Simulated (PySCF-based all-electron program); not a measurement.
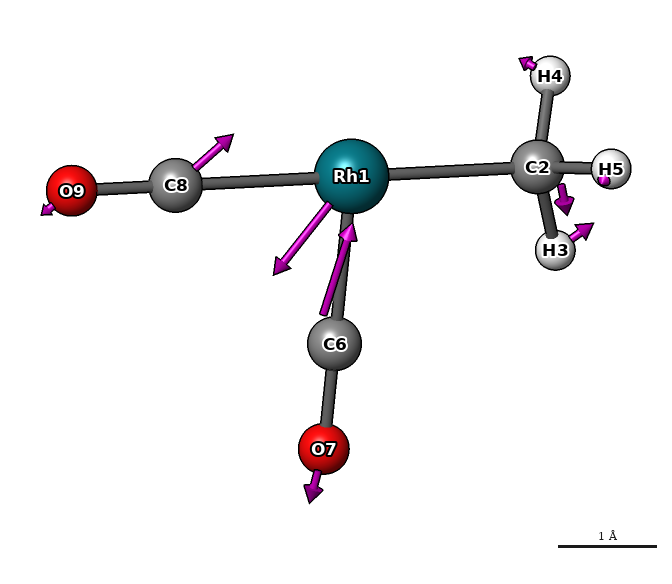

Arrows show the forces on the atoms, 0.7 Å of arrow for 1 eV/Å; forces under a tenth of the largest aren't drawn. Charge 0, singlet. Level of theory: PBE, all-electron, scalar-relativistic (Koelling-Harmon), large uncontracted Gaussian sets (PySCF-based all-electron program).

Question: Along which bond is the force strongest?

Answer: Rh1–C6, now 1.830 Å: the forces pull its atoms together, so a first step downhill shortens it.

List the force components in the frame of the picture (x right, y up, z towards the viewer), in eV/Å.

| atom | Fx | Fy | Fz |
| --- | --- | --- | --- |
| Rh1 | −0.84 | −1.07 | −0.06 |
| C2 | 0.09 | −0.46 | −0.22 |
| H3 | 0.35 | 0.25 | −0.01 |
| H4 | −0.25 | 0.14 | −0.09 |
| H5 | −0.06 | −0.10 | 0.17 |
| C6 | 0.44 | 1.37 | 0.39 |
| O7 | −0.13 | −0.50 | −0.15 |
| C8 | 0.59 | 0.52 | −0.05 |
| O9 | −0.19 | −0.15 | 0.02 |
